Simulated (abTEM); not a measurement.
# Diffracted beams against thickness: KVF₃ along [110]

KVF₃ (space group Pm3̄m, No. 221), a = 4.168 Å. A parallel beam of 200 keV electrons enters along [110]; the intensities behind ever thicker crystals come from a multislice simulation (abTEM), averaged over 3 snapshots of vibrating atoms. Each diffracted beam stands for itself alone; its equivalents by symmetry are as strong.

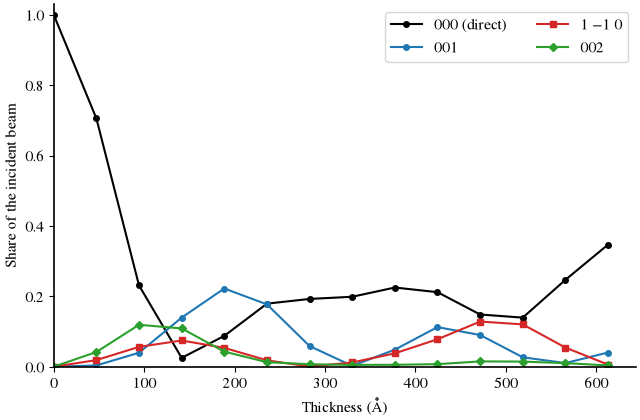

The direct beam falls to 3 % near 142 Å and is back at 22 % near 377 Å. Electrons scatter so strongly that those in the diffracted beams are scattered back again; in thick crystals intensity swings to and fro between the beams. The strongest diffracted beam, 001, reaches 22.2 % at 189 Å. The potential includes the change by bonding. With free atoms instead, the largest difference among the thicknesses shown is on 000 at 283 Å: 26.0 instead of 19.3 %. The run says nothing on whether this crystal structure is the stable one.

Cost of the run (abTEM, diffraction pattern, KVF3): 32 s of wall time on 1 thread of Intel Xeon at 2.60GHz (Ice Lake), shared host.
